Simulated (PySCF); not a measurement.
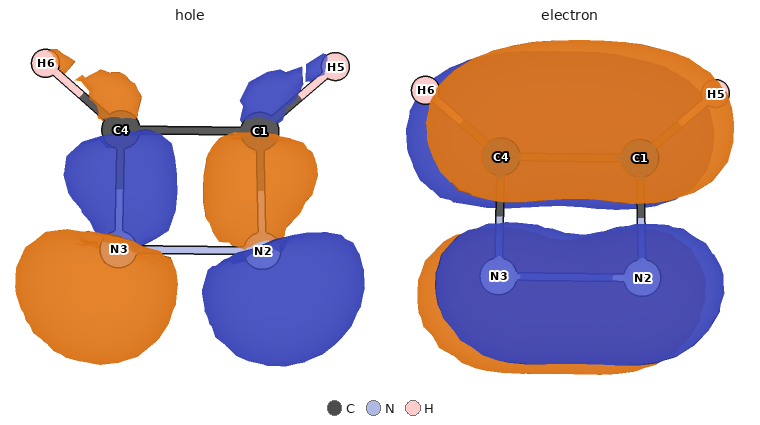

C2H2N2, SMILES `C1=NN=C1`. Leading natural transition orbital pair of S₃ (full linear response singlet states); the surfaces enclose about 85 % of each orbital's density.

Method: ωB97X/def2-SVPD; geometry: GFN2-xTB; program: PySCF. This is a single-reference result, which may miss multireference character in this system. No frequency check shows the geometry to be a minimum.

Question: Characterise the state.

Answer: 4.55 eV (273 nm), f = 0.000 (dark), n → π*; the leading pair carries 99 %; hole on N2 and N3 (40 % each) and C1 and C4 (8 % each), electron on C1 and C4 (24 % each) and N2 and N3 (23 % each); their centroids lie 0.8 Å apart. In canonical orbitals it is mainly HOMO−2 → LUMO (98 %). The HOMO–LUMO gap is 9.76 eV.

Run time: the PySCF run behind this (6 atoms in its input) took 1.7 min on one thread of AMD EPYC 9R45 (Zen 5). The host was shared, so the time is rough.
